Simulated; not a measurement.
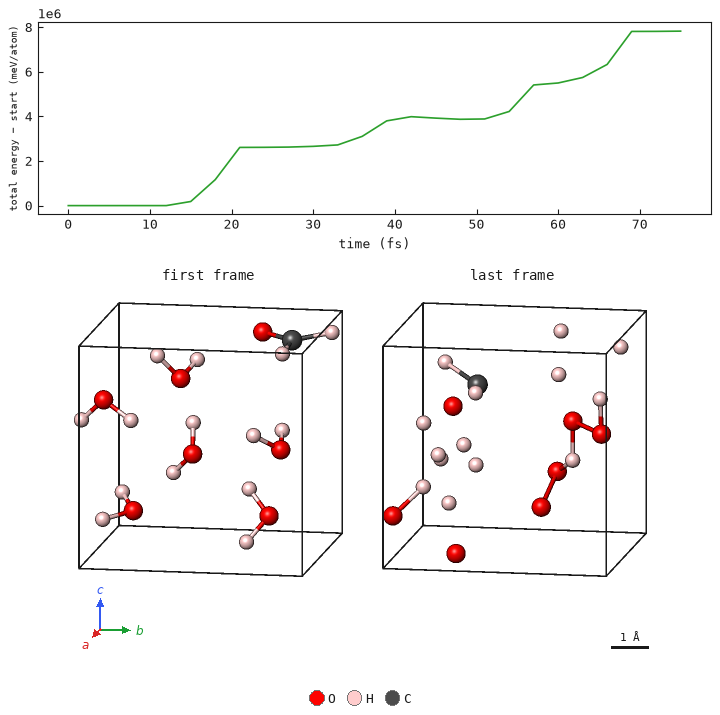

Molecular dynamics of a periodic cell with 6 H2O + 1 H2CO at 0.952 g/cm³, of which 75 fs are on record. It starts from the last geometry of an earlier run, with fresh velocities. A ball-and-stick model of the simulation cell, seen slightly off an axis.

These are results of DFT r2SCAN-D3(BJ), scalar-relativistic, plane waves, PAW, not measurements. Settings: plane-wave cutoff 500 eV; k-point mesh 1 × 1 × 1; Fermi-Dirac smearing 0.05 eV; constant energy (NVE); velocities drawn for 250 K; time step 3 fs.

Is this trajectory numerically sound?

Answer. The total energy moves between 0 and 7.8e+06 meV per atom from its start, in jumps that begin near 15 fs. The integration has failed. The time step of 3 fs is long for the fastest vibrations here (lightest element hydrogen). The run was cut off by its time limit after 25 steps. The temperature peaks at 63403662 K, at 75 fs, and is 63403662 K at the end.

Limits of the set-up: the periodic images lie only 6.2 Å apart, so the values are limited by the cell's size.

Time and hardware: the r2SCAN-D3(BJ) dynamics run behind this (22 atoms in its input) was stopped at its time limit after 17 min of wall time on one thread of Intel Xeon Platinum 8488C (Sapphire Rapids). The host was shared, and the program was a development build.
